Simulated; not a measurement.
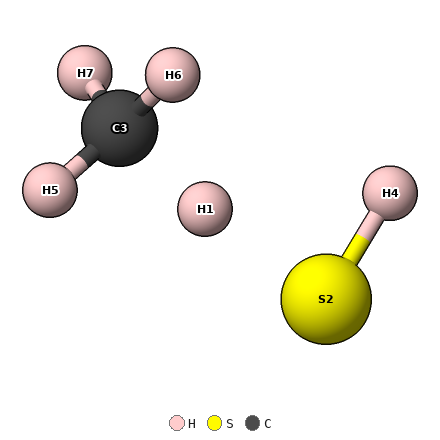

The system is the reacting system CH5S (fragments H₂S + CH₃ where the first distance is long, CH₄ + HS where the second is long), spin multiplicity 2; the picture shows the reference structure. The first coordinate is: distance H1–C3 (bond that forms); the second: distance H1–S2 (bond that breaks). Relaxed at each point: all other coordinates. The grid has 8 × 8 points. Points are written as (first, second). Energies: kcal/mol, counted from a guessed transition structure relaxed with its forming and breaking bonds held. In part of the range the unrestricted reference is strongly spin-contaminated. The calculation used UKS r2SCAN-D4/def2-SVP.

Its coordinates:

```xyz
7

H    -0.0828   -0.4704   -0.1036
S     0.5829   -2.1285    0.0722
C    -0.4778    0.8570   -0.1595
H     1.6576   -1.6106    0.7084
H    -1.4875    0.8094   -0.5808
H    -0.4469    1.2041    0.8785
H     0.2545    1.3392   -0.8153
```

Range: distance H1–C3 (bond that forms) from 0.963 to 2.763 Å; distance H1–S2 (bond that breaks) from 1.224 to 2.724 Å.

**What will the energy surface look like?**

The lowest grid point is at (1.121 Å, 2.724 Å), −14 kcal/mol from a guessed transition structure relaxed with its forming and breaking bonds held. It lies in a valley that leaves the map towards separated partners. Some other grid points that lie below all their computed neighbours, which need not make them true minima: (2.448 Å, 1.356 Å) (15 kcal/mol higher). The highest grid point, (2.763 Å, 2.724 Å), lies 96 kcal/mol above the lowest. On the interpolated surface the lowest path from the side where the first distance is long, (2.763 Å, 1.356 Å), to the side where the second distance is long, (1.121 Å, 2.724 Å), has its top at about (1.68 Å, 1.43 Å), about 0.75 kcal/mol above the start and 16 kcal/mol above the end.

```tsv
second ↓, first →	0.963	1.121	1.339	1.587	1.857	2.145	2.448	2.763
2.724	−4	−14	0	25	50	68	77	83
2.461	−3	−13	0	24	47	63	71	76
2.209	−2	−12	−1	21	41	54	61	64
1.969	1	−11	−2	16	31	39	44	46
1.744	8	−7	−3	9	18	22	25	26
1.537	22	2	−1	3	6	7	8	9
1.356	47	20	8	4	2	1	1	1
1.224	81	47	27	16	11	8	8	7
```

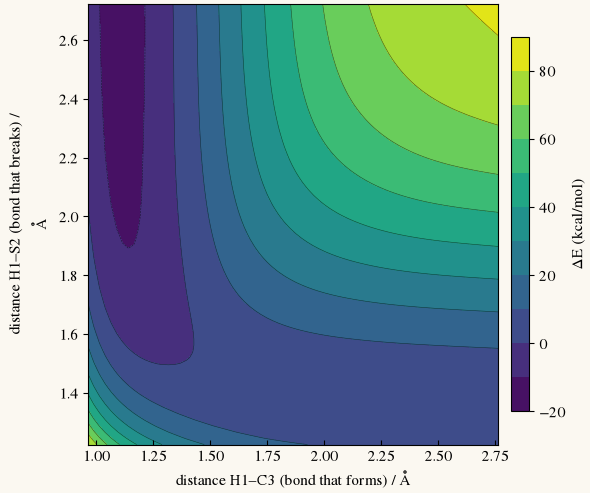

Drawn: filled contours. Between grid points the surface is interpolated.

The whole map (64 points run) took 35 min on 1 thread of Arm Neoverse V2, with other jobs on the host.
